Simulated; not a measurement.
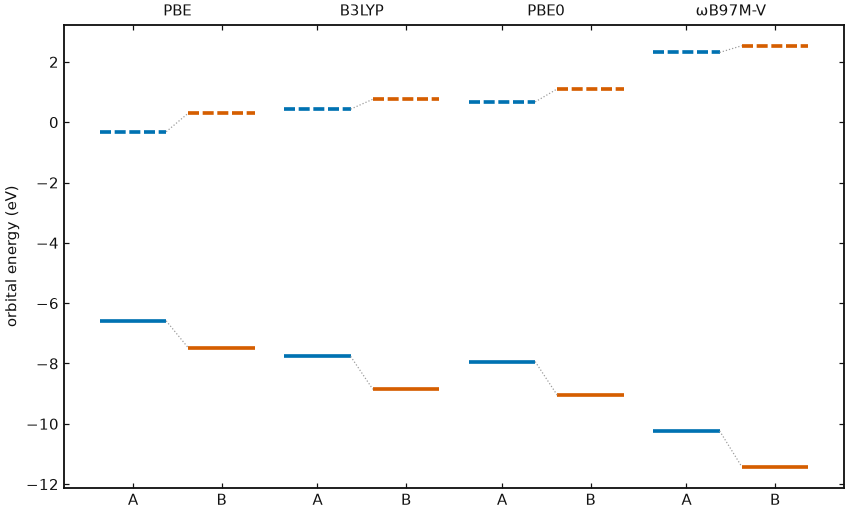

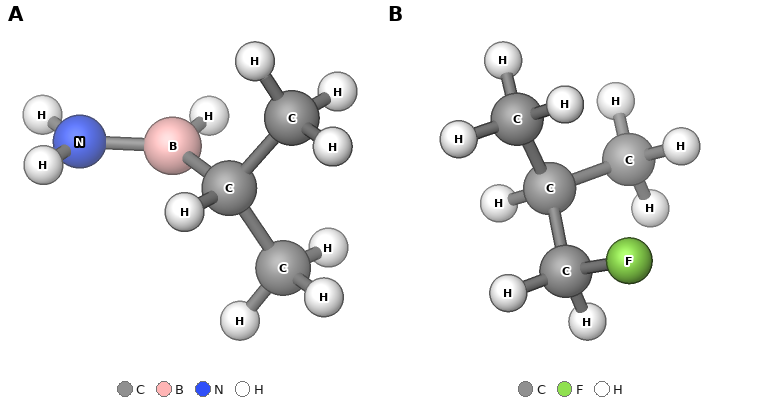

One change: A, C₃H₁₀BN (SMILES CC(C)BN), becomes B, C₄H₉F (SMILES CC(C)CF). BNH₃ (bound through B) on C is replaced by CH₂F (bound through C). HOMO (solid) and LUMO (dashed) computed in def2-TZVPP at PBE0-D4/def2-TZVP geometries, both minima by their frequencies, gas phase. Empty levels above zero depend strongly on the basis.

What does the change do to HOMO and LUMO?

Answer. PBE: the HOMO falls by 0.90 eV, the LUMO rises by 0.62 eV, and the separation goes from 6.27 to 7.78 eV. B3LYP: the HOMO falls by 1.09 eV, the LUMO rises by 0.33 eV, and the separation goes from 8.20 to 9.61 eV. PBE0: the HOMO falls by 1.12 eV, the LUMO rises by 0.43 eV, and the separation goes from 8.61 to 10.16 eV. ωB97M-V: the HOMO falls by 1.19 eV, the LUMO rises by 0.22 eV, and the separation goes from 12.55 to 13.96 eV.

Do the functionals agree on the effect?

Answer. They agree on the direction for both levels; the HOMO shift lies between −1.19 and −0.90 eV and the LUMO shift between 0.22 and 0.62 eV, while the separations themselves differ by up to 6.3 eV between functionals.

Caveats: one conformer of each flexible molecule.
